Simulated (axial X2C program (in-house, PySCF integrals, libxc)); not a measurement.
## Relativistic diatomic calculation for AtCr⁺

AtCr⁺, single determinant with Ω = 1. The distance is the PBE0 minimum at charge 1. Computed at this level: expectation values, HF and Kohn-Sham, two-component X2C with atomic mean-field Coulomb and Gaunt terms, At dyall-cv3z, Cr dyall-cv3z (cores contracted) (axial X2C program (in-house, PySCF integrals, libxc)).

**Key numbers**

- outcome: converged; the levels of theory disagree widely
- hardware: 1 thread of Intel Xeon (Sapphire Rapids), 64 GiB of memory available, shared host
- wall time: 15 s
- peak memory: 0.6 GiB

**The input**
```
{"zs": [85, 24], "q": 1, "bas": ["dyall-cv3z", "dyall-cv3z"], "r0": 2.69, "levels": ["PBE0", "HF", "r2SCAN", "BP86", "LDA"], "nst": 3}
```

The line is the task of a batch: nuclear charges, charge, bases, the levels to run, a first guess of the distance and further settings. This report covers the levels named above. The log is that of the reference distance.

Launched within a batch (the task file carries these settings):
```bash
python <driver script> task.json out
```

**Output**
```
two-component X2C + atomic mean field  PBE0
basis functions 256  fitting functions 1428  grid points 5802
iter        total energy     max residual
   1     -23934.663934380     1.66e+01
   2     -23934.860607961     5.84e-02
   3     -23934.860724748     4.57e-02
   4     -23934.860725858     8.75e-03
   5     -23934.860759969     8.54e-03
   6     -23934.860761293     1.54e-03
   7     -23934.860761855     1.42e-03
   8     -23934.860761963     4.15e-04
   9     -23934.860761977     2.18e-04
  10     -23934.860761982     1.01e-04
  11     -23934.860761982     2.38e-05
  12     -23934.860761982     1.00e-05
  13     -23934.860761982     4.11e-07
converged
one-electron -33442.00274419  Coulomb 9594.03860198  exact exchange -115.66735924  xc functional -354.29081873  nuclear repulsion 406.29337986  atomic mean-field constant -23.23182166
```

**Expectation values by level of theory**

```
                                             quantity     PBE0      HF   r2SCAN   BP86    LDA
effective field for an electron dipole moment (GV/cm)    −12.0   −23.1    −12.1  −7.22  −7.22
           field gradient at the first nucleus (a.u.)    0.251   −7.11     1.94   3.18   3.42
          field gradient at the second nucleus (a.u.)  −0.0681  −0.524  0.00807  0.160  0.163
                           A∥/gI, first nucleus (MHz)    −1090    −888     −929  −1080  −1190
                          A∥/gI, second nucleus (MHz)      160    −140      359    364    377
```

Each column comes from one determinant with 2 or more unpaired spinors, which can mix states, in a basis with contracted cores. The levels disagree widely: the effective field runs from −23.1 to −7.22 GV/cm, A∥/gI at the second nucleus runs from −140 to 377 MHz, the field gradient at the first nucleus runs from −7.11 to 3.42 a.u. and the field gradient at the second nucleus runs from −0.524 to 0.163 a.u. They may not all have settled in the same state, and these values aren't reliable properties of the molecule.

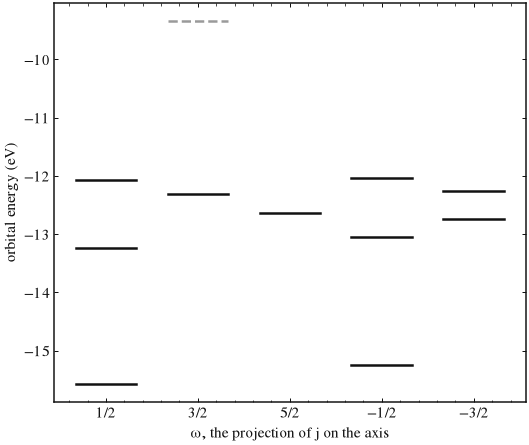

Figure 1. Orbital energies (PBE0) near the frontier at 2.66 Å, filled (solid) and empty (dashed). The highest filled spinor (−1/2; 59 % At p, 34 % Cr d) lies at −12.03 eV, the lowest empty one (3/2; 70 % At p, 24 % Cr d) at −9.34 eV.
